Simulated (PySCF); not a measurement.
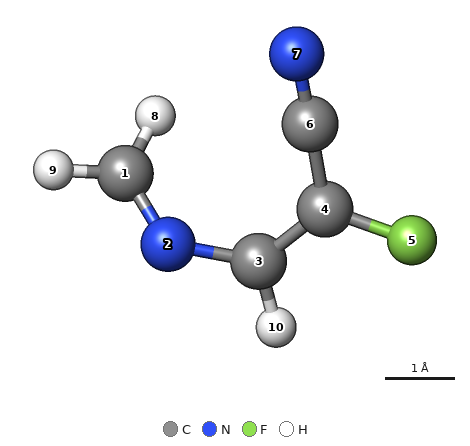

Fig. 1: The input geometry (ball-and-stick view, seen at a tilt; atoms are numbered from 1 in the order of the input).

**C4H3FN2: NMR shielding calculation**

The run: NMR shielding calculation of C4H3FN2. Method and program: GIAO HCTH407/pcSseg-1 NMR shielding, non-relativistic, gas phase (PySCF 2.14.0).

The geometry comes from this level: GFN2-xTB. Figures and captions count atoms from 1; the log counts them from 0 in places.

### Log
```
coarse grid: 9416 points
cycle   1  E = -363.2624897563  dE =  1.022e+00  |g| = 6.504e-01  |ddm| = 3.132e+00
cycle   2  E = -362.8370354368  dE =  4.255e-01  |g| = 1.558e+00  |ddm| = 1.972e+00
cycle   3  E = -363.3176201923  dE = -4.806e-01  |g| = 3.501e-01  |ddm| = 1.478e+00
cycle   4  E = -363.3428334862  dE = -2.521e-02  |g| = 1.125e-01  |ddm| = 3.012e-01
cycle   5  E = -363.3448783456  dE = -2.045e-03  |g| = 4.894e-02  |ddm| = 1.132e-01
cycle   6  E = -363.3452788962  dE = -4.006e-04  |g| = 2.797e-02  |ddm| = 5.551e-02
cycle   7  E = -363.3454592991  dE = -1.804e-04  |g| = 3.834e-03  |ddm| = 2.560e-02
cycle   8  E = -363.3454617170  dE = -2.418e-06  |g| = 2.137e-03  |ddm| = 4.664e-03
final grid: 94536 points
cycle   9  E = -363.3848791924  dE = -8.537e-05  |g| = 1.035e-02  |ddm| = 4.796e-02
cycle  10  E = -363.3848150619  dE =  6.413e-05  |g| = 1.975e-02  |ddm| = 2.333e-02
cycle  11  E = -363.3848958687  dE = -8.081e-05  |g| = 3.293e-03  |ddm| = 1.787e-02
cycle  12  E = -363.3848985358  dE = -2.667e-06  |g| = 1.172e-03  |ddm| = 3.772e-03
cycle  13  E = -363.3848987954  dE = -2.596e-07  |g| = 4.518e-04  |ddm| = 1.065e-03
cycle  14  E = -363.3848988382  dE = -4.276e-08  |g| = 1.749e-04  |ddm| = 4.586e-04
cycle  15  E = -363.3848988451  dE = -6.905e-09  |g| = 5.548e-05  |ddm| = 1.728e-04
cycle  16  E = -363.3848988458  dE = -6.698e-10  |g| = 2.073e-05  |ddm| = 5.160e-05
```

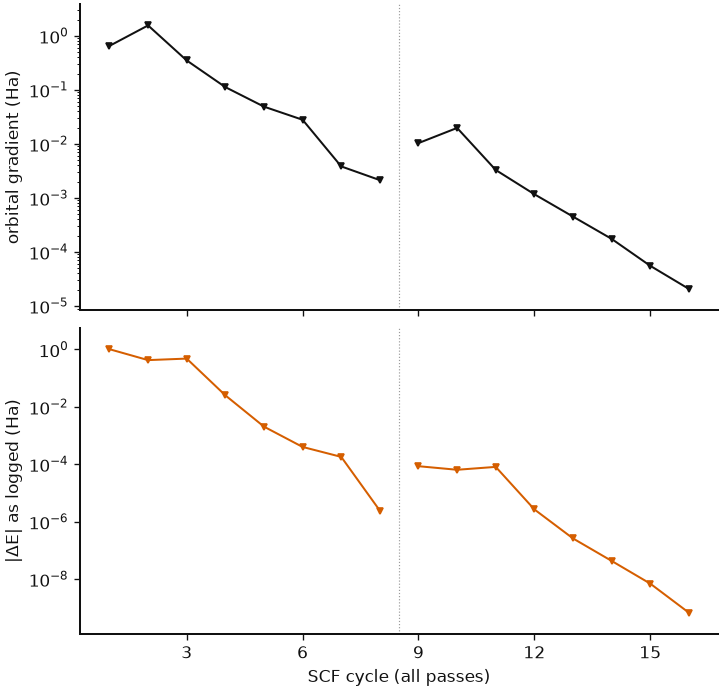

Fig. 2: Convergence of the self-consistent field: orbital gradient and size of the energy change against the SCF cycle. The dotted line marks the change from a coarse to the final integration grid. The first 8 cycles use a coarse grid, the final grid takes over at cycle 9, and the field converges after 16 cycles in all.

```
converged SCF energy = -363.3848988458

GIAO shielding tensors (ppm)
atom      isotropic    diamagn.    paramagn.     s11        s22        s33       span
  0 C       33.231     255.940    -222.709    -43.521     13.338    129.877    173.398
  1 N     -103.292     329.121    -432.413   -411.836   -115.009    216.969    628.805
  2 C       44.906     254.543    -209.637    -43.598     55.512    122.804    166.401
  3 C       61.112     251.753    -190.642      7.077     84.566     91.691     84.614
  4 F      317.724     471.219    -153.494    272.815    331.184    349.173     76.358
  5 C       70.447     262.090    -191.643    -34.392    -32.182    277.917    312.309
  6 N      -58.075     341.123    -399.198   -226.510   -161.278    213.562    440.072
  7 H       23.874      32.440      -8.566     21.544     23.748     26.330      4.787
  8 H       24.194      29.561      -5.367     23.267     24.216     25.097      1.830
  9 H       23.696      29.290      -5.594     21.017     23.118     26.954      5.937
```

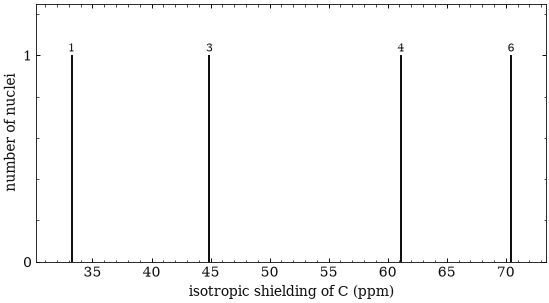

Fig. 3: Isotropic shieldings of the carbon nuclei in this fixed geometry, labelled by atom number; shielding grows to the right, so chemical shift grows to the left. The least shielded is C1 (33.2 ppm), the most shielded C6 (70.4 ppm).

The run was set up as follows.

### Input file
```
{"job": {"kind": "nmr", "xc": "HCTH407", "basis": "pcSseg-1", "pop": false}, "charge": 0, "multiplicity": 1}
C      1.684215     0.427098    -0.135915
N      0.948812    -0.332362    -0.810807
C     -0.162916    -0.994668    -0.419699
C     -1.252023    -0.415975     0.129505
F     -2.380823    -1.143598     0.289698
C     -1.327359     0.937244     0.513495
N     -1.359583     2.036055     0.842855
H      1.588137     0.579573     0.939380
H      2.483853     0.943171    -0.646330
H     -0.213429    -2.031882    -0.724710
```

The first line tells a small driver script what to run in PySCF; the rest is the geometry in Å.

Launch command:
```bash
OMP_NUM_THREADS=1 python <driver script> task.json out
```

### Key numbers

| quantity | value |
| --- | --- |
| outcome | converged |
| total energy | −363.384899 hartree |
| HOMO | −6.21 eV |
| LUMO | −3.15 eV |
| dipole moment | 3.22 D |
| isotropic shielding, C | 33.2 to 70.4 ppm |
| isotropic shielding, N | −103.3 to −58.1 ppm |
| isotropic shielding, F | 317.7 ppm |
| isotropic shielding, H | 23.7 to 24.2 ppm |
| hardware | 1 CPU thread, shared host |
| wall time | 17 s |
| peak memory | 0.63 GiB |

### Remarks

Settings chosen away from the usual ones: HCTH407/pcSseg-1.

Hardware: one thread of AMD EPYC 7B13. The machine was shared with other jobs.
